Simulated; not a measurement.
## TiZnSe3 (model cell, started as cubic perovskite with Ti in the octahedra), mode at Γ of 143.8i cm⁻¹, pattern of space group no. 160: energy from the parent against largest atomic shift, fitted and tested on a withheld row

System: TiZnSe3 (model cell, started as cubic perovskite with Ti in the octahedra), mode at Γ of 143.8i cm⁻¹, pattern of space group no. 160, 1 Zn, 1 Ti and 3 Se in the cell. Cell as run: a = 4.956, b = 4.956, c = 4.956 Å, angles 90.0, 90.0, 90.0°, 5 atoms. From the study “What TiZnSe3 (model cell, started as cubic perovskite with Ti in the octahedra) distorts into”.

Method: DFT PBE, scalar-relativistic, plane waves, PAW; PAW set soft_1. Settings shared by all rows: cutoff 420 eV, Methfessel-Paxton occupations, smearing width 0.2 eV. Each path keeps the symmetry of its pattern, so a lower phase may lie along a pattern not tried. The starting cell was built on a prototype and not taken from a measurement, so the phase need not exist.

Results; the value marked ? is withheld:

```csv
largest atomic shift (Å),energy from the parent (meV/atom)
0,0.00
0.04,-0.88
0.08,-2.92
0.14,?
0.22,-10.18
0.32,-6.07
0.45,22.66
```

What energy from the parent should the row at largest atomic shift = 0.14 Å hold? Fit a suitable law to the other rows.

**Law.** Measured from the parent, where it is zero, the energy is expanded in even powers of the amplitude, as for a mode whose two signs are alike. In symbols, E = c2 u² + c4 u⁴ + c6 u⁶, with energy from the parent in meV/atom.

**Fit.** Least squares on 5 rows gives c2 = -391.756, c4 = 4036.09 and c6 = -7649.49.

```csv
largest atomic shift (Å),computed,fit,computed − fit
0.04,-0.88,-0.617,-0.263
0.08,-2.92,-2.344,-0.576
0.22,-10.18,-10.374,0.194
0.32,-6.07,-6.008,-0.062
0.45,22.66,22.655,0.005
```

The quadratic term is negative, so the parent is unstable along this mode; the fit's minimum lies at u = 0.241 Å, 10.6 meV/atom down.

**Prediction.** At largest atomic shift = 0.14 Å the law predicts -6.186 meV/atom. The computed value is -6.65 meV/atom, 0.464 below the prediction (7.5 % of it). The row lies between fitted rows, so this is an interpolation. The miss is 1.6 times the rms residual of the fit, 0.298.

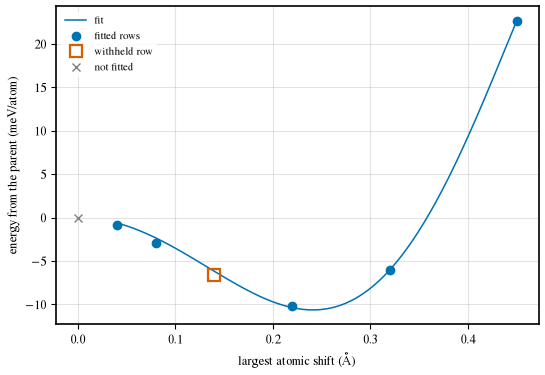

The rows, the fitted law and the withheld row.

Measured cost of this study's runs, whether or not they are used above (PBE, TiZnSe3, 5 atoms, cutoff 420 eV), all on 4 threads of Arm Neoverse V1, shared host:

| run | k-mesh | q-mesh | runs | wall time |
| --- | --- | --- | --- | --- |
| SCF | 4×4×4 | – | 1 | 4.4 s |
| cell relaxation | 8×8×8 | – | 3 | 9.2 s to 8.6 min each |
| DFPT phonons | 8×8×8 | – | 1 | 1.8 min |
| DFPT phonons | 8×8×8 | 2×2×2 | 1 | 8.1 min |
| SCF | 8×8×8 | – | 14 | 4.1 to 22 s each |
| cell relaxation | 8×8×6 | – | 1 | 37 s |
| DFPT phonons | 8×8×6 | – | 1 | 3.8 min |

[Logs are printed without paths, hosts, clocks, repeated set-up lines and the standing remarks that a program may print on its own settings, such as how far it seeks lower states.]

[Hosts, paths, dates, database ids (printed as entryN), source tags and the programs' standing remarks are cut or masked in the printed files.]
